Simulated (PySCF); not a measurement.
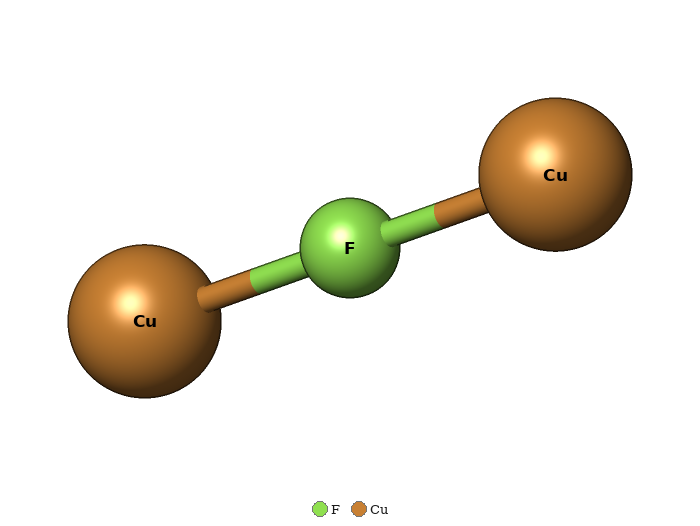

Every bond is drawn as one stick, whatever its order.

Charge +1, singlet. The computed structure is the end point of a PBE0/def2-TZVP optimisation.

Count the atoms of each element.

Answer. Cu₂F⁺, 3 atoms: 2 copper and 1 fluorine.

Which point group does it belong to?

Answer. D∞h.

How many bonds of each kind are drawn?

Answer. 2 Cu–F. Sticks follow a distance rule.

The parts below concern this one geometry. Atoms keep their numbers from picture to picture.

**Geometry**

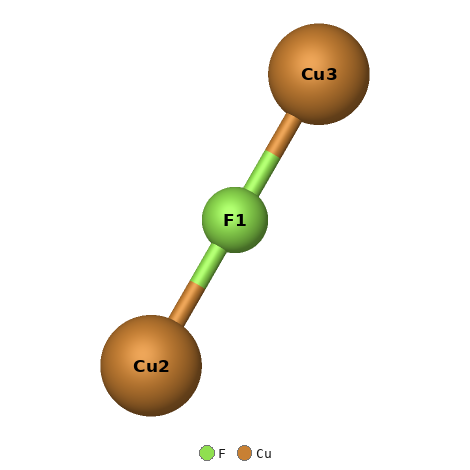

Atoms carry their numbers in the input.

Which atoms are bonded, and how long are the bonds?

```csv
bond,length (Å)
F1–Cu2,1.875
F1–Cu3,1.875
```

**Electronic properties**

Method: RKS-based PBE0, F def2-TZVP, Cu def2-TZVP; non-relativistic; density fitting (PySCF 2.14.0).

Give the harmonic zero-point energy at this level.

Answer. 5.5 kJ/mol.

What is the ideal-gas entropy at 298 K (rigid rotor, harmonic)?

Answer. 290.0 J/(mol K).

What is the LUMO energy (Kohn–Sham orbital)?

Answer. −7.56 eV.

What is the mean static polarisability?

Answer. 22.5 bohr³.

**Vibrations**

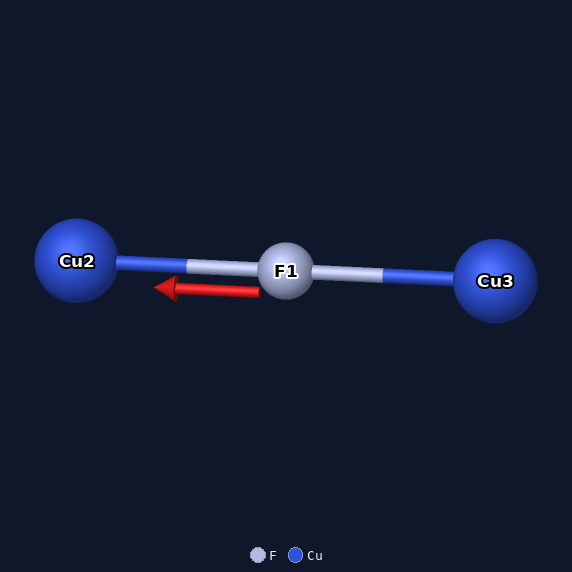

The arrows show one normal mode. Harmonic vibrations computed with RKS-based PBE0, F def2-TZVP, Cu def2-TZVP; non-relativistic; density fitting (PySCF 2.14.0) at a stationary point of the same level.

What kind of motion is it?

Answer. Mostly out-of-phase stretching of 2 Cu–F bonds.

Estimate its harmonic wavenumber.

Answer. 565 cm⁻¹, symmetry σu+ in D∞h, infrared intensity 113 km/mol; it is mode 4 of 4 counted from the lowest.

**Charges**

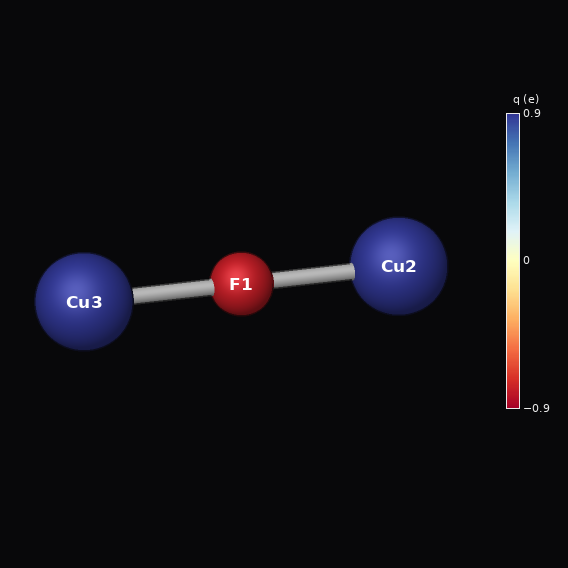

Atoms are coloured by their atomic polar tensor charges. Properties computed with RKS-based PBE0, F def2-TZVP, Cu def2-TZVP; non-relativistic; density fitting (PySCF 2.14.0).

Give the atomic polar tensor charges atom by atom.

```tsv
atom	value (e)
F1	−0.79
Cu2	0.89
Cu3	0.89
```

The search tried a few shapes and spins; others may lie lower.

Cost: the PySCF run behind this (3 atoms in its input) needed 13 s (wall time) on 4 threads (processor not recorded).
